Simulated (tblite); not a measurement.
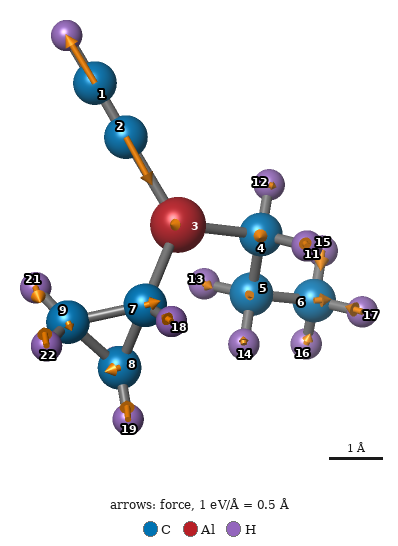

Starting geometry of C8H13Al with the computed forces as orange arrows. A ball-and-stick model, seen from a free direction.

All numbers below come from tblite, GFN2-xTB geometry optimisation, gas phase. 

> Is this structure relaxed? If not, where do the atoms go?

It isn't relaxed: the largest force vector, on a C atom, is 2.20 eV/Å. The final displacements have little in common with the starting forces (cosine between the two patterns 0.11). The largest move after the best rigid fit is that of an H atom, 2.40 Å. Largest moves by element: H 2.40 Å, C 1.39 Å, Al 0.51 Å. Some distances before and after: C–H 1.115 → 1.081 Å, C–C 1.512 → 1.484 Å, Al–C 2.006 → 1.985 Å, C–C 1.192 → 1.212 Å. Among the angles between lasting bonds that change: H–C–H 121.6° → 113.5°, C–C–H 113.2° → 118.7°, C–Al–C 119.2° → 114.6°. Among other motions, torsion angles change about Al–C by about 80°, Al–C by about 30°. Over 198 geometry steps the energy falls by 34.2 kJ/mol.

The GFN2-xTB geometry optimisation behind this (22 atoms in its input) took 2 s of wall time on one thread of Arm Neoverse V1, with a peak memory of 0.18 GiB. The host was shared, so the time is rough.
